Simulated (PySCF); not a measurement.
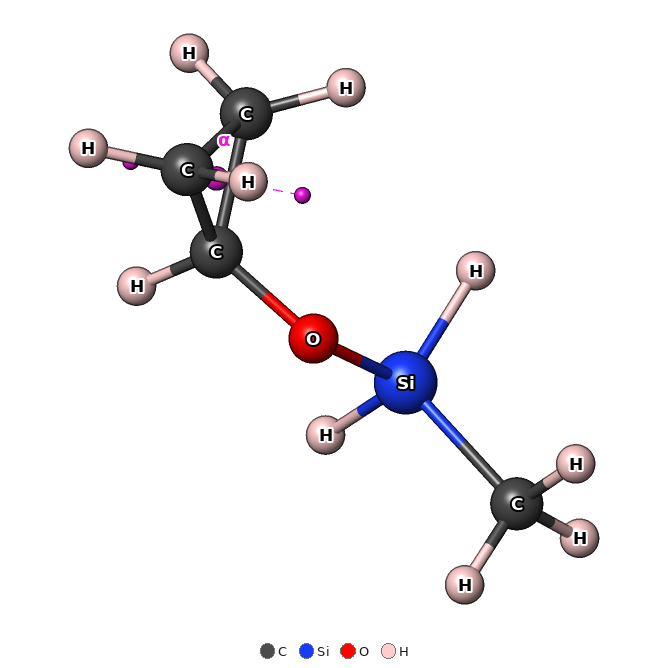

The small points mark where nucleus-independent chemical shifts (NICS) were computed: at the centre of each lettered ring and 1 Å above and below it. Computed geometry: PBE0-D3(BJ)/def2-SVP optimisation. No frequency run is at hand to confirm it as a minimum. Properties computed with GIAO PBE0/pcSseg-1 NMR shielding, non-relativistic, IEF-PCM acetone (PySCF 2.14.0).

Give NICS(0), NICS(1) and the out-of-plane component NICS(1)zz for each ring (means of the two sides).

```
ring  members  NICS(0)  NICS(1)  NICS(1)zz
   α       C3    −40.5     −8.3      −20.3
```

Values in ppm.

The PBE0/pcSseg-1 NMR shielding run behind this (16 atoms in its input) needed 46 s of wall time on one thread (processor not recorded).
